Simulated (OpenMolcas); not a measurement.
# How methods differ on AlCNClOF (SMILES O=C=[N][Al]([F])[Cl])

AlCNClOF: 6 atoms, total charge 0, spin state singlet. As SMILES, `O=C=[N][Al]([F])[Cl]`. The coordinates come from a PBE0-D4/def2-TZVP relaxation. This is one conformer, not always the lowest.

```
atom    x (Å)    y (Å)    z (Å)
   O  -1.7260  -0.3013   2.3539
   C  -1.0345  -0.2447   1.4216
   N  -0.3214  -0.1963   0.4618
  Al   0.6948   0.0331  -0.9334
   F   1.3792  -1.2682  -1.6424
  Cl   1.0500   1.9134  -1.7078
```

Each level gives the dipole moment (D). The values are calculated.

| level | kind | program | value (D) | CPU time |
| --- | --- | --- | --- | --- |
| HF/cc-pVDZ | Hartree–Fock | OpenMolcas | 0.59 | 14 s |
| SVWN5/cc-pVDZ | LDA | OpenMolcas | 0.46 | 32 s |
| BLYP/cc-pVDZ | GGA | OpenMolcas | 0.43 | 41 s |
| PBE/cc-pVDZ | GGA | OpenMolcas | 0.42 | 44 s |
| revPBE/cc-pVDZ | GGA | OpenMolcas | 0.40 | 40 s |
| TPSS/cc-pVDZ | meta-GGA | OpenMolcas | 0.38 | 57 s |
| B3LYP/cc-pVDZ | global hybrid | OpenMolcas | 0.48 | 40 s |
| M06-2X/cc-pVDZ | hybrid meta-GGA | OpenMolcas | 0.52 | 52 s |

The values span 0.38 to 0.59 D. Magnitudes only. Times are those of the runs behind each value, whatever else they computed, on shared processors: orders of magnitude only.

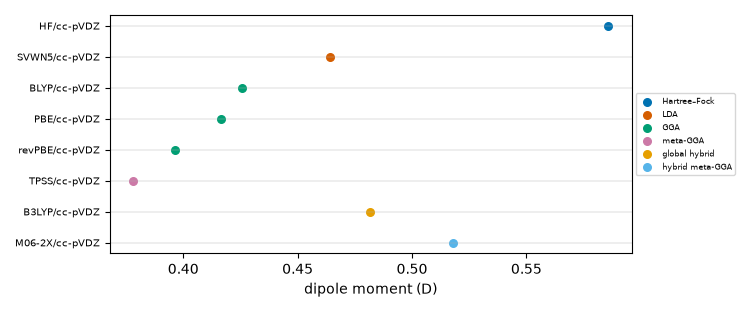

The values of the table, level by level.

Hardware used for the timed runs behind this: one thread of Intel Xeon Platinum 8259CL (Skylake/Cascade Lake). The hosts were shared with other jobs.
